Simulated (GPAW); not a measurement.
## Property calculation, with input and output: CH$_{4}$OSn

The run: property calculation of CH$_{4}$OSn, SMILES [CH3][Sn][OH]. Method and program: RPBE/real-space grid, RKS, scalar-relativistic datasets (GPAW 26.7.0).

The run did not end well. The geometry comes from this level: GFN2-xTB.

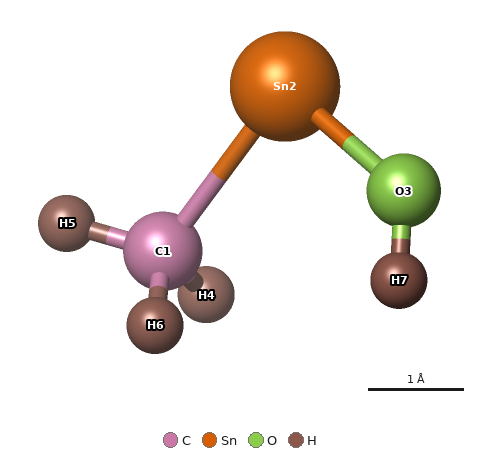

The input geometry (ball-and-stick view, seen at a tilt; atoms are numbered from 1 in the order of the input). Sticks mark near contacts. Bond lengths as drawn: C–H 1.09 Å, C–Sn 2.28 Å, H–O 0.95 Å and O–Sn 2.03 Å.

Input (run.py):
```python
import numpy as np
from ase.io import read
from ase.units import Debye
from gpaw import GPAW

# Atomic positions
mol = read("ch4osn.xyz")
mol.center(vacuum=4.5)

# DFT calculator
calc = GPAW(mode="fd",
            mixer={"name": "pulay", "beta": 0.9, "nmaxold": 1, "weight": 1.0},
            xc="RPBE",
            maxiter=73,
            h=0.2,
            txt="-")
mol.calc = calc

energy = mol.get_potential_energy()
print(f"Energy: {energy:.5f} eV")
forces = mol.get_forces()
print("Forces (eV/Ang)")
for symbol, f in zip(mol.symbols, forces):
    print(f'{symbol:2} {f[0]:9.4f} {f[1]:9.4f} {f[2]:9.4f}')
dipole = mol.get_dipole_moment() / Debye
print(f"Dipole: {np.linalg.norm(dipole):.3f} D")
homo, lumo = calc.get_homo_lumo()
print(f"HOMO: {homo:.3f} eV")
print(f"LUMO                    {lumo:.3f} eV")
print(f"Gap: {lumo - homo:.3f} eV")
```

File ch4osn.xyz:
```
7

C     -0.847950     0.506590    -0.276650
Sn     1.269760     0.137730    -1.044520
O      1.889060    -1.035340     0.489090
H     -1.510670    -0.301560    -0.597880
H     -1.288660     1.438970    -0.632880
H     -0.873470     0.526870     0.814740
H      1.361930    -1.273260     1.248100
```

Launched with:
```bash
OMP_NUM_THREADS=1 python run.py
```

Log:
```
__  _  _
 | _ |_)|_||  |
 |__||  | ||/\| - 26.7.0

units:  Angstrom and eV
cores:  1
OpenMP: False

Versions:
  Python: 3.12.14
  ASE:    3.29.0
  Numpy:  2.5.5
  Scipy:  1.18.1
  Libxc:  7.0.0

        _gpaw.cpython-312-aarch64-linux-gnu.so

Input parameters:
  mode=FD(),
  h=0.2,
  maxiter=73,
  mixer=Pulay(name='pulay', nmaxold=1, beta=0.9, weight=1.0, sigma=0.015, g_ss=None),
  xc=XC(name='RPBE')

Diagonalizing LCAO Hamiltonian
Converting LCAO to fd mode
        .-----------------------------.
       /|                             |
      / |                             |
     /  |                             |
    /   |                             |
   /    |                             |
  /     |                             |
 *      |                             |
 |      |                             |
 |      |        H                    |
 |      |             H               |
 |      |        C     O              |
 |      |      H      Sn              |
 |      |                             |
 |      .-----------------------------.
 |     /                             /
 |    /                             /
 |   /                             /
 |  /                             /
 | /                             /
 |/                             /
 *-----------------------------*

Atoms  # Å, Bohr magnetons
|   | symbol |        x |        y |        z |    initial magnetic moments |
|---|--------|----------|----------|----------|-----------------------------|
| 0 |      C | 5.162720 | 6.279850 | 5.267870 | ( 0.0000,  0.0000,  0.0000) |
| 1 |     Sn | 7.280430 | 5.910990 | 4.500000 | ( 0.0000,  0.0000,  0.0000) |
| 2 |      O | 7.899730 | 4.737920 | 6.033610 | ( 0.0000,  0.0000,  0.0000) |
| 3 |      H | 4.500000 | 5.471700 | 4.946640 | ( 0.0000,  0.0000,  0.0000) |
| 4 |      H | 4.722010 | 7.212230 | 4.911640 | ( 0.0000,  0.0000,  0.0000) |
| 5 |      H | 5.137200 | 6.300130 | 6.359260 | ( 0.0000,  0.0000,  0.0000) |
| 6 |      H | 7.372600 | 4.500000 | 6.792620 | ( 0.0000,  0.0000,  0.0000) |

Unit cell  # Å
| periodic |         x |         y |         z |   lengths |    angles |
|----------|-----------|-----------|-----------|-----------|-----------|
|       no | 12.399730 |  0.000000 |  0.000000 | 12.399730 | 90.000000 |
|       no |  0.000000 | 11.712230 |  0.000000 | 11.712230 | 90.000000 |
|       no |  0.000000 |  0.000000 | 11.292620 | 11.292620 | 90.000000 |

Number of symmetries: 1
Symmetry operations  # r_c * U_cc + t_c -> r_c
|   | kind |            matrix            |
|---|------|------------------------------|
| 0 |  E   |  1, 0, 0,  0, 1, 0,  0, 0, 1 |

BZ-sampling:
  Number of BZ points: 1
  Number of IBZ points: 1

  Monkhorst-Pack size: [1, 1, 1]
  Monkhorst-Pack shift: [0, 0, 0]

K-points  # in reciprocal-cell coordinates
|   |                                coordinates |     weight |
|---|--------------------------------------------|------------|
| 0 | (  0.00000000,   0.00000000,   0.00000000) | 1.00000000 |

Uniform wave function grid shape: (np.int64(59), np.int64(59), np.int64(55))
Spin-components: 1 (collinear spins)
Bands:           21
Projectors:      28
Spin-degeneracy: 2
Datatype:        float64

  Storage: CPU
  Wave functions: 32_164_440 bytes (32_164_440 per core)

Parallelization:
  kpt:    1
  domain: 1
  band:   1

Density:
  Valence electrons: 28.0
  Components: 1
  Grid points: [60 60 56]
  Charge: 0.0  # |e|

Potential:
  Grid points: [60 60 56]

species:
  C:
    name:    Carbon
    Z:       6.0
    valence: 4
    core:    2
    charge:  0.0  # [|e|]
    file:    C.RPBE.gz
    compensation charges:
      type: gauss
      rc: 0.20  # [Å]
      lmax: 2
    cutoffs:
      filter: 1.14  # [Å]
      core: 1.14  # [Å]
    projectors
    | kind |    occ | energy [eV] | rcut [Å] |
    |------|--------|-------------|----------|
    |   2s |  2.000 |     -13.815 |    0.635 |
    |   2p |  2.000 |      -5.254 |    0.635 |
    |    s |        |      13.396 |    0.635 |
    |    p |        |      21.957 |    0.635 |
    |    d |        |       0.000 |    0.635 |

    Using partial waves for C as LCAO basis

  Sn:
    name:    Tin
    Z:       50.0
    valence: 14
    core:    36
    charge:  0.0  # [|e|]
    file:    Sn.RPBE.gz
    compensation charges:
      type: gauss
      rc: 0.38  # [Å]
      lmax: 2
    cutoffs:
      filter: 2.23  # [Å]
      core: 2.35  # [Å]
    projectors
    | kind |    occ | energy [eV] | rcut [Å] |
    |------|--------|-------------|----------|
    |   5s |  2.000 |     -10.465 |    1.201 |
    |   5p |  2.000 |      -3.644 |    1.270 |
    |   4d | 10.000 |     -25.852 |    1.185 |
    |    s |        |      16.747 |    1.201 |
    |    p |        |      23.567 |    1.270 |
    |    d |        |       1.359 |    1.185 |

    Using partial waves for Sn as LCAO basis

  O:
    name:    Oxygen
    Z:       8.0
    valence: 6
    core:    2
    charge:  0.0  # [|e|]
    file:    O.RPBE.gz
    compensation charges:
      type: gauss
      rc: 0.21  # [Å]
      lmax: 2
    cutoffs:
      filter: 1.17  # [Å]
      core: 0.83  # [Å]
    projectors
    | kind |    occ | energy [eV] | rcut [Å] |
    |------|--------|-------------|----------|
    |   2s |  2.000 |     -24.041 |    0.688 |
    |   2p |  4.000 |      -8.984 |    0.598 |
    |    s |        |       3.170 |    0.688 |
    |    p |        |      18.228 |    0.598 |
    |    d |        |       0.000 |    0.619 |

    Using partial waves for O as LCAO basis

  H:
    name:    Hydrogen
    Z:       1.0
    valence: 1
    core:    0
    charge:  0.0  # [|e|]
    file:    H.RPBE.gz
    compensation charges:
      type: gauss
      rc: 0.15  # [Å]
      lmax: 2
    cutoffs:
      filter: 0.85  # [Å]
      core: 0.53  # [Å]
    projectors
    | kind |    occ | energy [eV] | rcut [Å] |
    |------|--------|-------------|----------|
    |   1s |  1.000 |      -6.572 |    0.476 |
    |    s |        |      20.639 |    0.476 |
    |    p |        |       0.000 |    0.476 |

    Using partial waves for H as LCAO basis

Reference energy: -171142.617577  # eV

eigensolver:
  PPCG
  Converge bands: occupied
  niter=2

density mixing:
  Pulay-Mixer
  Linear mixing parameters: 0.9
  Old densities: 1
  No metric

occupation numbers:
  # Zero width

FastPoissonSolver using
    Stencil: 6*3+1=19 point O(h^6) finite-difference Laplacian
    FFT axes: []
    FST axes: [np.int64(2), np.int64(0), np.int64(1)]

xc functional:
  name: RPBE with 2 nearest neighbor stencil
interpolation: tri-quintic # 5. degree polynomial

Initialization done in: 1.343 s

convergence criteria:
- Maximum [total energy] change in last 3 cyles: 0.0005 eV / valence electron
- Maximum integral of absolute [dens]ity change: 0.0001 electrons / valence electron
- Maximum integral of absolute [eigenst]ate change: 4e-08 eV^2 / valence electron
maximum number of iterations: 73

SCF iterations
|iter     |     time |      energy | eigst |  dens |
|---------|----------|-------------|-------|-------|
|iter:   1| 00:00:02 |  -38.887394 | +0.90 |       |
|iter:   2| 00:00:04 |  -54.619658 | +1.04 | -0.74 |
|iter:   3| 00:00:05 | -168.776678 | +2.24 | -0.44 |
|iter:   4| 00:00:06 | -293.141413 | +2.62 | -0.28 |
|iter:   5| 00:00:07 | -357.998249 | +3.16 | -0.09 |
|iter:   6| 00:00:08 | -982.583272 | +2.93 | +0.08 |
|iter:   7| 00:00:09 |-1297.664500 | +3.47 | +0.14 |
|iter:   8| 00:00:10 |-1332.247519 | +4.71 | +0.21 |
|iter:   9| 00:00:11 | -451.944071 | +3.37 | +0.16 |
|iter:  10| 00:00:12 |-1645.827568 | +3.34 | +0.14 |
|iter:  11| 00:00:13 |-1171.014806 | +3.58 | +0.22 |
|iter:  12| 00:00:14 |-1385.670495 | +4.76 | +0.22 |
|iter:  13| 00:00:16 | -287.460416 | +3.30 | +0.13 |
|iter:  14| 00:00:17 |-1395.791388 | +3.10 | +0.11 |
|iter:  15| 00:00:18 | -695.916017 | +3.42 | +0.16 |
|iter:  16| 00:00:19 |-1614.316195 | +3.89 | +0.20 |
|iter:  17| 00:00:20 | -401.794129 | +3.48 | +0.18 |
|iter:  18| 00:00:21 |-1494.810355 | +3.42 | +0.18 |
|iter:  19| 00:00:22 | -716.106696 | +3.41 | +0.18 |
|iter:  20| 00:00:23 |-1673.015638 | +3.92 | +0.17 |
|iter:  21| 00:00:24 | -338.037684 | +3.38 | +0.17 |
|iter:  22| 00:00:25 |-1428.963797 | +3.33 | +0.18 |
|iter:  23| 00:00:27 | -857.615105 | +3.43 | +0.19 |
|iter:  24| 00:00:28 |-1674.739137 | +3.95 | +0.14 |
|iter:  25| 00:00:29 | -309.243792 | +3.39 | +0.13 |
|iter:  26| 00:00:30 |-1325.355150 | +3.32 | +0.15 |
|iter:  27| 00:00:31 | -790.376848 | +3.37 | +0.15 |
|iter:  28| 00:00:32 |-1805.369110 | +4.04 | +0.18 |
|iter:  29| 00:00:33 | -252.370884 | +3.32 | +0.17 |
|iter:  30| 00:00:34 |-1246.652679 | +3.27 | +0.17 |
|iter:  31| 00:00:35 | -848.121129 | +3.41 | +0.17 |
|iter:  32| 00:00:36 |-1656.079000 | +4.15 | +0.14 |
|iter:  33| 00:00:37 | -473.513347 | +3.45 | +0.17 |
|iter:  34| 00:00:38 |-1526.479373 | +3.75 | +0.16 |
|iter:  35| 00:00:40 | -651.726649 | +3.54 | +0.16 |
|iter:  36| 00:00:41 |-1327.262305 | +3.90 | +0.16 |
|iter:  37| 00:00:42 | -614.661785 | +3.46 | +0.14 |
|iter:  38| 00:00:43 |-1479.664235 | +3.64 | +0.13 |
|iter:  39| 00:00:44 | -973.394370 | +3.53 | +0.19 |
|iter:  40| 00:00:45 |-1418.270350 | +4.61 | +0.20 |
|iter:  41| 00:00:46 | -503.138675 | +3.49 | +0.16 |
|iter:  42| 00:00:47 |-1441.005401 | +3.53 | +0.14 |
|iter:  43| 00:00:48 | -836.152474 | +3.53 | +0.16 |
|iter:  44| 00:00:49 |-1377.172133 | +4.37 | +0.18 |
|iter:  45| 00:00:50 | -774.656865 | +3.57 | +0.17 |
|iter:  46| 00:00:52 |-1540.635432 | +3.94 | +0.18 |
|iter:  47| 00:00:53 | -562.907522 | +3.38 | +0.16 |
|iter:  48| 00:00:54 |-1373.247945 | +3.59 | +0.15 |
|iter:  49| 00:00:55 | -891.763602 | +3.62 | +0.16 |
|iter:  50| 00:00:56 |-1480.723078 | +3.91 | +0.18 |
|iter:  51| 00:00:57 | -919.813238 | +3.61 | +0.20 |
|iter:  52| 00:00:58 |-1396.323029 | +3.96 | +0.19 |
|iter:  53| 00:00:59 | -574.679787 | +3.47 | +0.16 |
|iter:  54| 00:01:00 |-1571.921344 | +3.77 | +0.16 |
|iter:  55| 00:01:01 | -653.995327 | +3.59 | +0.17 |
|iter:  56| 00:01:02 |-1399.958082 | +3.96 | +0.16 |
|iter:  57| 00:01:04 | -472.895913 | +3.48 | +0.12 |
|iter:  58| 00:01:05 |-1421.238377 | +3.52 | +0.13 |
|iter:  59| 00:01:06 | -739.881925 | +3.54 | +0.16 |
|iter:  60| 00:01:07 |-1682.995955 | +3.77 | +0.21 |
|iter:  61| 00:01:08 | -312.494258 | +3.35 | +0.19 |
|iter:  62| 00:01:09 |-1341.623875 | +3.21 | +0.09 |
|iter:  63| 00:01:10 |-1245.713485 | +3.39 | +0.17 |
|iter:  64| 00:01:11 |-1472.541558 | +4.69 | +0.20 |
|iter:  65| 00:01:12 | -533.193025 | +3.57 | +0.19 |
|iter:  66| 00:01:13 |-1490.677459 | +3.85 | +0.17 |
|iter:  67| 00:01:14 |-1066.886866 | +3.56 | +0.19 |
|iter:  68| 00:01:15 |-1522.257985 | +4.46 | +0.19 |
|iter:  69| 00:01:16 | -634.432473 | +3.49 | +0.19 |
|iter:  70| 00:01:17 |-1508.340703 | +3.85 | +0.18 |
|iter:  71| 00:01:19 | -749.049720 | +3.58 | +0.17 |
|iter:  72| 00:01:20 |-1414.823626 | +4.01 | +0.17 |
|iter:  73| 00:01:21 | -747.347702 | +3.49 | +0.17 |
gpaw.KohnShamConvergenceError
```

What the run reported:

```csv
quantity,value
outcome,not converged
hardware,"1 thread of Arm Neoverse V2, 24 GiB of memory available, shared host"
wall time,81 s
peak memory,0.6 GiB
```

Diagnosis:

Some settings of this run were drawn to be unusual or wrong (mixer set to pulay; beta set to 0.9; nmaxold set to 1; weight set to 1.0). The run did not converge. Its last values are not results.
